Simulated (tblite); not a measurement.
## Geometry relaxation, with input and output: Si₅H₁₂

The run: geometry relaxation of Si₅H₁₂. Method and program: GFN2-xTB geometry optimisation, gas phase (tblite 0.8.0).

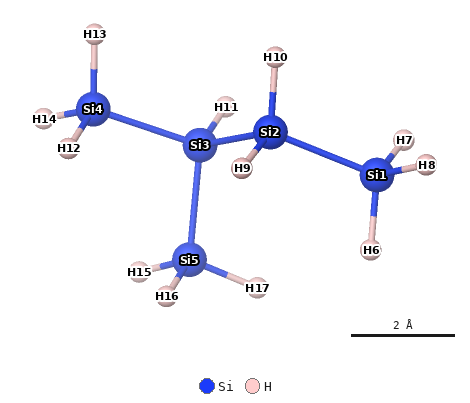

*The structure as given in the input (ball-and-stick view, seen at a tilt; atoms are numbered from 1 in the order of the input).*

Input
```
{"job": {"xc": "GFN2-xTB", "basis": "xTB", "kind": "relax"}, "charge": 0, "multiplicity": 1}
Si     2.966200    -0.124200    -0.427500
Si     1.160400    -0.693700     0.876400
Si    -0.594800     0.610600     0.298000
Si    -2.400800    -0.076700     1.501900
Si    -1.111900     0.190000    -1.880000
H      2.636100    -0.388100    -1.856500
H      3.264100     1.328200    -0.276600
H      4.166400    -0.905900    -0.047200
H      0.819300    -2.136000     0.699000
H      1.476800    -0.492900     2.331400
H     -0.305800     2.057900     0.524900
H     -2.675800    -1.524400     1.254700
H     -2.148900     0.100400     2.972400
H     -3.602900     0.699000     1.140200
H     -2.332800     0.944800    -2.292800
H     -1.341100    -1.260100    -2.077700
H      0.018600     0.620500    -2.750600
```

The first line tells a small driver script what to run in tblite; the rest is the geometry in Å.

Hardware: 1 CPU thread, shared host.

Run as:
```bash
OMP_NUM_THREADS=1 python <driver script> task.json out
```

What the program printed
```
step      E/eV     max force
  0    -399.95571    1.102
  1    -400.02435    0.592
  2    -400.07371    0.306
  3    -400.08387    0.268
  4    -400.12097    0.365
  5    -400.13723    0.413
  6    -400.16971    0.377
  7    -400.18407    0.300
  8    -400.19490    0.232
  9    -400.20211    0.217
 10    -400.20892    0.209
 11    -400.21310    0.142
 12    -400.21573    0.115
 13    -400.21794    0.153
 14    -400.22061    0.167
 15    -400.22393    0.142
 16    -400.22698    0.126
 17    -400.22894    0.104
 18    -400.23029    0.145
 19    -400.23184    0.145
 20    -400.23395    0.122
 21    -400.23664    0.122
 22    -400.23947    0.127
 23    -400.24204    0.172
 24    -400.24434    0.163
 25    -400.24629    0.118
 26    -400.24771    0.090
 27    -400.24872    0.077
 28    -400.24968    0.082
 29    -400.25097    0.112
 30    -400.25266    0.139
 31    -400.25418    0.124
 32    -400.25496    0.070
 33    -400.25524    0.027
 34    -400.25524    0.027
 35    -400.25532    0.025
 36    -400.25559    0.040
 37    -400.25567    0.044
 38    -400.25584    0.037
 39    -400.25589    0.025
 40    -400.25594    0.014
 41    -400.25598    0.013
 42    -400.25602    0.016
 43    -400.25607    0.021
 44    -400.25613    0.025
 45    -400.25621    0.024
 46    -400.25628    0.022
 47    -400.25633    0.013
 48    -400.25636    0.014
 49    -400.25639    0.020
 50    -400.25644    0.024
 51    -400.25650    0.019
 52    -400.25656    0.019
 53    -400.25661    0.018
 54    -400.25666    0.022
 55    -400.25671    0.024
 56    -400.25676    0.017
 57    -400.25681    0.019
 58    -400.25684    0.017
 59    -400.25688    0.015
 60    -400.25691    0.016
 61    -400.25696    0.020
 62    -400.25701    0.021
 63    -400.25705    0.016
 64    -400.25707    0.012
 65    -400.25708    0.008
 66    -400.25709    0.007
 67    -400.25710    0.009
 68    -400.25711    0.011
 69    -400.25713    0.011
 70    -400.25714    0.009
 71    -400.25715    0.007
 72    -400.25715    0.008
 73    -400.25716    0.007
 74    -400.25716    0.005
 75    -400.25717    0.009
 76    -400.25718    0.013
 77    -400.25719    0.014
 78    -400.25721    0.011
 79    -400.25722    0.009
 80    -400.25723    0.008
 81    -400.25723    0.007
 82    -400.25724    0.011
 83    -400.25726    0.017
 84    -400.25729    0.019
 85    -400.25732    0.013
 86    -400.25733    0.005
 87    -400.25733    0.005
 88    -400.25734    0.005
 89    -400.25735    0.010
 90    -400.25736    0.013
 91    -400.25738    0.013
 92    -400.25739    0.008
 93    -400.25740    0.005
 94    -400.25740    0.006
 95    -400.25741    0.008
 96    -400.25742    0.011
 97    -400.25743    0.010
 98    -400.25744    0.006
 99    -400.25745    0.004
```

Trajectory as extended XYZ (Å, eV, eV/Å), 6 of the 12 frames kept, from step=0 to step=99
```
17
Properties=species:S:1:pos:R:3:forces:R:3 step=0 energy=-399.95571
Si    2.9662   -0.1242   -0.4275    0.2940  -0.0010  -0.1290
Si    1.1604   -0.6937    0.8764    0.8210  -0.4130   0.6090
Si   -0.5948    0.6106    0.2980   -0.3470   0.5560   0.0720
Si   -2.4008   -0.0767    1.5019   -0.5340  -0.1440   0.8280
Si   -1.1119    0.1900   -1.8800   -0.0920   0.2950  -0.8400
H     2.6361   -0.3881   -1.8565    0.2300   0.1090   0.3880
H     3.2641    1.3282   -0.2766   -0.0010  -0.4570  -0.1150
H     4.1664   -0.9059   -0.0472   -0.1570   0.2640  -0.2300
H     0.8193   -2.1360    0.6990    0.0650   0.3530   0.1590
H     1.4768   -0.4929    2.3314   -0.0950  -0.2410  -0.4390
H    -0.3058    2.0579    0.5249   -0.0310  -0.2820  -0.0490
H    -2.6758   -1.5244    1.2547    0.0310   0.5080   0.1250
H    -2.1489    0.1004    2.9724   -0.2520  -0.1390  -0.5600
H    -3.6029    0.6990    1.1402    0.0660  -0.2150   0.1590
H    -2.3328    0.9448   -2.2928    0.4050  -0.3470  -0.0100
H    -1.3411   -1.2601   -2.0777    0.0190   0.3460  -0.0550
H     0.0186    0.6205   -2.7506   -0.4230  -0.1950   0.0890
17
Properties=species:S:1:pos:R:3:forces:R:3 step=18 energy=-400.23029
Si    3.0642   -0.1511   -0.4079    0.0490  -0.0010  -0.0320
Si    1.2396   -0.6715    0.9068    0.0150   0.0230  -0.0580
Si   -0.6589    0.5540    0.3070   -0.1210  -0.0750  -0.0250
Si   -2.5072   -0.0420    1.5925   -0.0320   0.0000   0.0240
Si   -1.1194    0.2379   -1.9583    0.0110   0.0100   0.0210
H     2.7464   -0.4124   -1.8144   -0.0020   0.0110  -0.0190
H     3.3790    1.2768   -0.3039    0.0030   0.0000  -0.0030
H     4.3178   -0.8598   -0.1500    0.0180  -0.0290   0.0470
H     0.8790   -2.0922    0.7620    0.0320  -0.0170  -0.0030
H     1.5564   -0.5619    2.3378    0.0080   0.0250   0.0290
H    -0.3488    1.9852    0.5268   -0.0140   0.0050   0.0030
H    -2.7726   -1.4636    1.3455   -0.0300   0.0190   0.0230
H    -2.3282    0.1017    3.0385    0.0490  -0.0010   0.0130
H    -3.7537    0.6709    1.2999    0.0100   0.0110  -0.0510
H    -2.3109    0.9395   -2.4435   -0.0120  -0.0280   0.0320
H    -1.3431   -1.1971   -2.1754   -0.0130   0.0540  -0.0330
H    -0.0466    0.6350   -2.8731    0.0300  -0.0070   0.0320
17
Properties=species:S:1:pos:R:3:forces:R:3 step=36 energy=-400.25559
Si    3.1194   -0.1503   -0.4251    0.0140   0.0050  -0.0060
Si    1.2633   -0.6549    0.8596    0.0050   0.0080  -0.0050
Si   -0.7207    0.4578    0.3062   -0.0140  -0.0300  -0.0230
Si   -2.5664   -0.0618    1.6274    0.0200   0.0030   0.0080
Si   -1.1449    0.2304   -1.9705    0.0060   0.0150   0.0130
H     2.8481   -0.4168   -1.8410    0.0040   0.0020   0.0020
H     3.4710    1.2690   -0.3256   -0.0050  -0.0010   0.0020
H     4.3394   -0.8940   -0.0965   -0.0150   0.0020   0.0060
H     0.9971   -2.1012    0.7571   -0.0070  -0.0030   0.0150
H     1.5767   -0.4759    2.2871   -0.0040  -0.0030   0.0050
H    -0.4463    1.8982    0.5338    0.0080   0.0070  -0.0010
H    -2.9351   -1.4696    1.4649    0.0010  -0.0230  -0.0020
H    -2.3243    0.1411    3.0575   -0.0020   0.0050   0.0000
H    -3.7674    0.7116    1.3000    0.0020   0.0140   0.0000
H    -2.3247    0.9613   -2.4368    0.0070   0.0040  -0.0010
H    -1.3715   -1.1758   -2.3126   -0.0030  -0.0070  -0.0040
H    -0.0206    0.6803   -2.7954   -0.0170   0.0030  -0.0080
17
Properties=species:S:1:pos:R:3:forces:R:3 step=63 energy=-400.25705
Si    3.1206   -0.1530   -0.4126    0.0090   0.0020  -0.0020
Si    1.2630   -0.6661    0.8625   -0.0140   0.0050   0.0020
Si   -0.7174    0.4382    0.2841   -0.0030  -0.0150  -0.0040
Si   -2.5497   -0.0694    1.6269    0.0050   0.0040  -0.0030
Si   -1.1613    0.2363   -1.9904    0.0010   0.0030   0.0090
H     2.8644   -0.4169   -1.8312    0.0010   0.0010  -0.0040
H     3.4579    1.2686   -0.3029    0.0050   0.0050  -0.0040
H     4.3385   -0.8914   -0.0711    0.0090  -0.0040   0.0030
H     1.0058   -2.1156    0.7967   -0.0030  -0.0050  -0.0020
H     1.5622   -0.4538    2.2885   -0.0010  -0.0010   0.0070
H    -0.4312    1.8769    0.5123   -0.0010   0.0070  -0.0010
H    -2.9271   -1.4772    1.4782    0.0000  -0.0030  -0.0010
H    -2.2946    0.1448    3.0527    0.0030   0.0000   0.0060
H    -3.7453    0.7143    1.3045   -0.0080   0.0020  -0.0010
H    -2.3439    0.9797   -2.4286   -0.0030  -0.0010  -0.0010
H    -1.3963   -1.1643   -2.3510   -0.0030   0.0000  -0.0010
H    -0.0525    0.6980   -2.8286    0.0010   0.0010  -0.0030
17
Properties=species:S:1:pos:R:3:forces:R:3 step=81 energy=-400.25723
Si    3.1289   -0.1531   -0.4062    0.0000   0.0000  -0.0010
Si    1.2630   -0.6647    0.8613   -0.0020   0.0040  -0.0030
Si   -0.7187    0.4362    0.2787    0.0010  -0.0070   0.0010
Si   -2.5478   -0.0694    1.6272   -0.0010   0.0000  -0.0010
Si   -1.1689    0.2368   -1.9945   -0.0010   0.0000   0.0030
H     2.8750   -0.4206   -1.8251    0.0030  -0.0010   0.0030
H     3.4706    1.2684   -0.3033   -0.0030  -0.0030   0.0020
H     4.3461   -0.8916   -0.0598   -0.0030  -0.0010   0.0020
H     1.0068   -2.1148    0.7951   -0.0010   0.0010  -0.0070
H     1.5533   -0.4551    2.2899    0.0020   0.0030   0.0010
H    -0.4334    1.8762    0.5033   -0.0010   0.0010   0.0000
H    -2.9252   -1.4778    1.4815    0.0030  -0.0010  -0.0020
H    -2.2869    0.1454    3.0520    0.0040   0.0000   0.0040
H    -3.7473    0.7115    1.3112    0.0000   0.0020  -0.0030
H    -2.3530    0.9823   -2.4256   -0.0020  -0.0010  -0.0010
H    -1.4065   -1.1621   -2.3607    0.0000   0.0020   0.0030
H    -0.0631    0.7018   -2.8349    0.0010  -0.0010  -0.0020
17
Properties=species:S:1:pos:R:3:forces:R:3 step=99 energy=-400.25745
Si    3.1419   -0.1548   -0.3969    0.0000   0.0000   0.0010
Si    1.2605   -0.6595    0.8496    0.0000   0.0010   0.0000
Si   -0.7220    0.4408    0.2715    0.0000   0.0000  -0.0010
Si   -2.5419   -0.0708    1.6294    0.0000   0.0010   0.0010
Si   -1.1848    0.2388   -1.9984    0.0000   0.0000  -0.0020
H     2.9120   -0.4283   -1.8186   -0.0010   0.0000   0.0010
H     3.4858    1.2659   -0.2942   -0.0010   0.0010   0.0010
H     4.3500   -0.8965   -0.0261    0.0010   0.0010   0.0000
H     1.0020   -2.1089    0.7728   -0.0010   0.0010  -0.0010
H     1.5429   -0.4559    2.2810    0.0010  -0.0020  -0.0010
H    -0.4420    1.8822    0.4943    0.0030  -0.0020   0.0000
H    -2.9158   -1.4803    1.4850    0.0010   0.0010   0.0000
H    -2.2717    0.1449    3.0525   -0.0010  -0.0010   0.0010
H    -3.7442    0.7082    1.3192   -0.0010  -0.0010   0.0010
H    -2.3723    0.9815   -2.4251    0.0000   0.0000   0.0000
H    -1.4233   -1.1609   -2.3601    0.0000  -0.0010   0.0010
H    -0.0840    0.7028   -2.8461    0.0000  -0.0010  -0.0010
```

Key numbers

```tsv
quantity	value
outcome	converged
total energy	−400.2574 eV
wall time	0.89 s
peak memory	1.1 GiB
```

Hardware: one thread of Arm Neoverse V1. The machine was shared with other jobs.
